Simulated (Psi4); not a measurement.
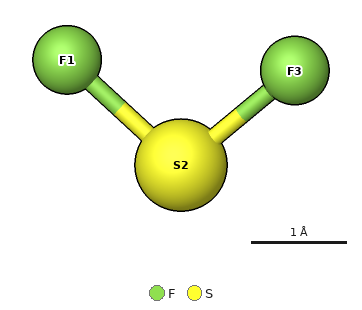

The structure as given in the input (ball-and-stick view, seen at a tilt; atoms are numbered from 1 in the order of the input).

# Single-point calculation, with input and output: SF$_{2}$

SF$_{2}$ (sulfur difluoride), SMILES FSF, computed with wB97X-D/6-311+G**, RKS (Psi4 1.11).

The geometry comes from this level: GFN2-xTB.

## The input (calc.dat)
```
memory 1600 mb

molecule molecule1 {
  0 1
  F      0.85933406     2.13826290     0.70877958
  S     -1.18478269     0.24891473    -0.62047268
  F      0.32544863    -2.38715873    -0.08830690
  units au
  symmetry c1
}

set {
  basis                6-311+G**
  reference            rks
  puream               true
  scf_type             pk
  dft_radial_points    99
  dft_spherical_points 590
  d_convergence        1e-05
  e_convergence        1e-05
}

e, wfn = energy('wb97x-d', return_wfn=True)
print_variables()
```

Command:
```bash
psi4 -n 1 calc.dat calc.out
```

## Output
```
Psi4 1.11 release

   => Loading Basis Set <=

    Name: 6-311+G**
    Role: ORBITAL
    Keyword: BASIS

   => WB97X-D: Empirical Dispersion <=

    Chai and Head-Gordon Dispersion Correction

        s6 =       1.000000

         ---------------------------------------------------------
                                   SCF
                              RKS Reference
                        1 Threads,   1525 MiB Core
         ---------------------------------------------------------

  ==> Geometry <==

    Molecular point group: c1
    Full point group: Cs

    Geometry (in Bohr), charge = 0, multiplicity = 1:

       Center              X                  Y                   Z               Mass
    ------------   -----------------  -----------------  -----------------  -----------------
         F            1.342023827539     2.102103965822    -0.000000000000    18.998403162730
         S           -1.089255278823     0.203724848576     0.000000000000    31.972071174400
         F            0.491064301149    -2.444948851408    -0.000000000000    18.998403162730

  Running in c1 symmetry.

  Rotational constants: A =      0.83267  B =      0.29614  C =      0.21845 [cm^-1]
  Rotational constants: A =  24962.88385  B =   8878.05186  C =   6548.92581 [MHz]
  Nuclear repulsion =  110.880898217648962

  Charge       = 0
  Multiplicity = 1
  Electrons    = 34
  Nalpha       = 17
  Nbeta        = 17

  ==> Algorithm <==

  SCF Algorithm Type is PK.
  DIIS enabled.
  MOM disabled.
  Fractional occupation disabled.
  Guess Type is SAD.
  Energy threshold   = 1.00e-05
  Density threshold  = 1.00e-05
  Integral threshold = 1.00e-12

  ==> Primary Basis <==

  Basis Set: 6-311+G**
    Blend: 6-311+G**
    Number of shells: 34
    Number of basis functions: 74
    Number of Cartesian functions: 77
    Spherical Harmonics?: true
    Max angular momentum: 2

  ==> DFT Potential <==

   => LibXC <=

    Version 7.1.2

   => Composite Functional: WB97X-D <=

    wB97X-D Hyb-GGA Exchange-Correlation Functional

    Deriv               =              1
    GGA                 =           TRUE
    Meta                =          FALSE

    Exchange Hybrid     =           TRUE
    MP2 Hybrid          =          FALSE

   => Exchange-Correlation Functionals <=

    1.0000   wB97X-D range-separated functional

   => Exact (HF) Exchange <=

    0.7780            HF,LR [omega = 0.2000]
    0.2220               HF

   => LibXC Density Thresholds  <==

    XC_HYB_GGA_XC_WB97X_D:  1.00E-14

   => Molecular Quadrature <=

    Radial Scheme          =       TREUTLER
    Pruning Scheme         =           NONE
    Nuclear Scheme         =       TREUTLER

    Blocking Scheme        =         OCTREE
    BS radius alpha        =              1
    Pruning alpha          =              1
    Radial Points          =             99
    Spherical Points       =            590
    Total Points           =         171575
    Total Blocks           =           1348
    Max Points             =            256
    Max Functions          =             74
    Weights Tolerance      =       1.00E-15

  ==> Integral Setup <==

  Using in-core PK algorithm.
   Calculation information:
      Number of atoms:                   3
      Number of AO shells:              34
      Number of primitives:             63
      Number of atomic orbitals:        77
      Number of basis functions:        74

      Integral cutoff                 1.00e-12
      Number of threads:                 1

  Performing in-core PK
  Using 11555100 doubles for integral storage.
  We computed 156528 shell quartets total.
  Whereas there are 177310 unique shell quartets.

  Computing range-separated integrals for PK
  We computed 156528 wK shell quartets total.
  Whereas there are 177310 wK unique shell quartets.

  ==> DiskJK: Disk-Based J/K Matrices <==

    J tasked:                  Yes
    K tasked:                  Yes
    wK tasked:                 Yes
    Omega:               2.000E-01
    Memory [MiB]:              861
    Schwarz Cutoff:          1E-12

  Cached 100.0% of DFT collocation blocks in 0.276 [GiB].

  Minimum eigenvalue in the overlap matrix is 7.9571792826E-03.
  Reciprocal condition number of the overlap matrix is 1.5139373706E-03.
    Using symmetric orthogonalization.

  ==> Pre-Iterations <==

  SCF Guess: Superposition of Atomic Densities via on-the-fly atomic UHF (no occupation information).

   -------------------------
    Irrep   Nso     Nmo
   -------------------------
     A         74      74
   -------------------------
    Total      74      74
   -------------------------

  ==> Iterations <==

                        Total Energy        Delta E     RMS |[F,P]|

   @RKS iter SAD:  -597.44518870248748   -5.97445e+02   0.00000e+00
   @RKS iter   1:  -597.75752534252535   -3.12337e-01   6.54209e-03 DIIS/ADIIS
   @RKS iter   2:  -597.74839871791312    9.12662e-03   6.76994e-03 DIIS/ADIIS
   @RKS iter   3:  -597.81624590833303   -6.78472e-02   1.20122e-03 DIIS/ADIIS
   @RKS iter   4:  -597.81815082003061   -1.90491e-03   7.50988e-05 DIIS
   @RKS iter   5:  -597.81817353662382   -2.27166e-05   1.16923e-05 DIIS
   @RKS iter   6:  -597.81817408586585   -5.49242e-07   3.93889e-06 DIIS
  Energy and wave function converged.

  ==> Post-Iterations <==

   Electrons on quadrature grid:
      Ntotal   =   33.9999996400 ; deviation = -3.600e-07

    Orbital Energies [Eh]
    ---------------------

    Doubly Occupied:

       1A    -89.173082     2A    -24.858159     3A    -24.858154
       4A     -8.203289     5A     -6.156485     6A     -6.151816
       7A     -6.135958     8A     -1.372521     9A     -1.333628
      10A     -0.853097    11A     -0.658895    12A     -0.619680
      13A     -0.601391    14A     -0.554916    15A     -0.539596
      16A     -0.528485    17A     -0.356531

    Virtual:

      18A     -0.021583    19A      0.014819    20A      0.071000
      21A      0.096098    22A      0.104533    23A      0.117526
      24A      0.291070    25A      0.291303    26A      0.303369
      27A      0.311699    28A      0.313446    29A      0.333998
      30A      0.362202    31A      0.379279    32A      0.395852
      33A      0.402579    34A      0.503519    35A      0.664497
      36A      0.748953    37A      0.772980    38A      0.789094
      39A      0.947523    40A      1.018836    41A      1.343464
      42A      1.362188    43A      1.390863    44A      1.397323
      45A      1.413288    46A      1.462022    47A      1.676920
      48A      1.759320    49A      1.763639    50A      1.944508
      51A      1.977445    52A      3.813574    53A      3.820825
      54A      3.827962    55A      3.829616    56A      3.831888
      57A      3.837311    58A      3.862528    59A      3.871643
      60A      4.050868    61A      4.192753    62A      6.270620
      63A      6.341424    64A      6.344135    65A      6.353007
      66A      6.376098    67A      6.473999    68A      7.865028
      69A     17.298740    70A     17.343937    71A     17.352153
      72A     66.849396    73A     66.849646    74A    189.069861

    Final Occupation by Irrep:
              A
    DOCC [    17 ]
    NA   [    17 ]
    NB   [    17 ]

  @RKS Final Energy:  -597.81817408586585

   => Energetics <=

    Nuclear Repulsion Energy =            110.8808982176489621
    One-Electron Energy =               -1048.4030310741675294
    Two-Electron Energy =                 373.3170813727330710
    DFT Exchange-Correlation Energy =     -33.6130011901328274
    Empirical Dispersion Energy =          -0.0001214119476104
    VV10 Nonlocal Energy =                  0.0000000000000000
    Total Energy =                       -597.8181740858658486

Computation Completed

Properties will be evaluated at   0.000000,   0.000000,   0.000000 [a0]

Properties computed using the SCF density matrix

 Multipole Moments:

 ------------------------------------------------------------------------------------
     Multipole            Electronic (a.u.)      Nuclear  (a.u.)        Total (a.u.)
 ------------------------------------------------------------------------------------

 L = 1.  Multiply by 2.5417464519 to convert [e a0] to [Debye]
 Dipole X            :          0.2468929           -0.9302913           -0.6833984
 Dipole Y            :         -0.0465009            0.1739936            0.1274927
 Dipole Z            :         -0.0000000            0.0000000           -0.0000000
 Magnitude           :                                                    0.6951890

 ------------------------------------------------------------------------------------

	total time  =          4 seconds =       0.07 minutes

  Variable Map:
  ----------------------------------------------------------------------------
  "CURRENT ENERGY"                       =>    -597.818174085866
  "CURRENT REFERENCE ENERGY"             =>    -597.818174085866
  "DD SOLVATION ENERGY"                  =>       0.000000000000
  "DFT FUNCTIONAL TOTAL ENERGY"          =>    -597.818052673918
  "DFT TOTAL ENERGY"                     =>    -597.818174085866
  "DFT VV10 ENERGY"                      =>       0.000000000000
  "DFT XC ENERGY"                        =>     -33.613001190133
  "DISPERSION CORRECTION ENERGY"         =>      -0.000121411948
  "GRID ELECTRONS ALPHA"                 =>      16.999999819990
  "GRID ELECTRONS BETA"                  =>      16.999999819990
  "GRID ELECTRONS TOTAL"                 =>      33.999999639980
  "NUCLEAR REPULSION ENERGY"             =>     110.880898217649
  "ONE-ELECTRON ENERGY"                  =>   -1048.403031074168
  "PCM POLARIZATION ENERGY"              =>       0.000000000000
  "PE ENERGY"                            =>       0.000000000000
  "SCF ITERATION ENERGY"                 =>    -597.818174085866
  "SCF ITERATIONS"                       =>       6.000000000000
  "SCF TOTAL ENERGY"                     =>    -597.818174085866
  "TWO-ELECTRON ENERGY"                  =>     373.317081372733
  "WB97X-D DISPERSION CORRECTION ENERGY" =>      -0.000121411948
  "XC GRID RADIAL POINTS"                =>      99.000000000000
  "XC GRID SPHERICAL POINTS"             =>     590.000000000000
  "XC GRID TOTAL POINTS"                 =>  171575.000000000000

  Array Variable Map:
  ----------------------------------------------------------------------------
  "CURRENT DIPOLE"                       =>      -0.683398391423 ... -0.000000000000 1 by 3
  "SCF DIPOLE"                           =>      -0.683398391423 ... -0.000000000000 1 by 3
  "SCF TOTAL ENERGIES"                   =>    -597.445188702487 ... -597.818174085866 1 by 7

    Psi4 run time: 0:00:03.81
```

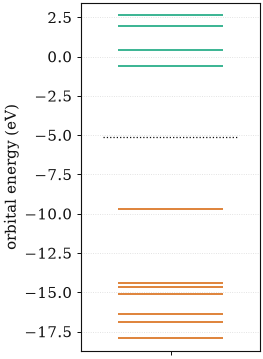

Orbital energies near the frontier; the dotted line parts filled from empty levels, and levels within 0.02 eV of each other stand side by side. Highest filled −9.70 eV, lowest empty −0.59 eV, 9.11 eV apart.

## Summary

```tsv
quantity	value
outcome	converged
total energy	−597.818174 hartree
dispersion energy	−0.000121 hartree
basis functions	74
HOMO	−9.70 eV
LUMO	−0.59 eV
dipole moment	1.77 D
hardware	1 thread of Intel Xeon @ 2.90GHz (Ice Lake), 16 GiB of memory available, shared host
wall time	5.1 s
peak memory	0.58 GiB
```
